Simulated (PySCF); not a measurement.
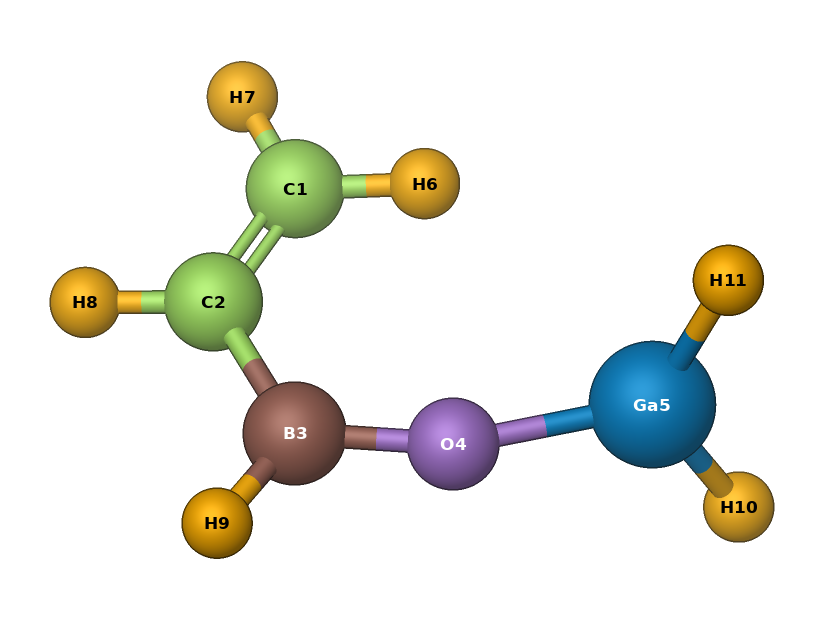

The computed structure is the end point of a GFN2-xTB optimisation. No frequency run is at hand to confirm it as a minimum. Properties computed with delta-SCF UKS SCAN, pcX-2 on the ionised atom, pcseg-1 elsewhere, spin-free X2C (PySCF 2.14.0).

Give the core-electron binding energies (to vacuum) of C1 1s, C2 1s, B3 1s, O4 1s.

```json
{"atom": "C1", "level": "1s", "binding energy (eV)": "290.5"}
{"atom": "C2", "level": "1s", "binding energy (eV)": "289.9"}
{"atom": "B3", "level": "1s", "binding energy (eV)": "196.0"}
{"atom": "O4", "level": "1s", "binding energy (eV)": "537.6"}
```

The geometry is semi-empirical. Around B, Ga such bond lengths and angles can be off by a tenth of an ångström or more and by several degrees, and values that hang on the shape move with them.

Run time: the PySCF run behind this (11 atoms in its input) took 23 s (wall time) on one thread of Intel Xeon 6975P-C, with a peak memory of 0.47 GiB. The host was shared, so the time is rough.
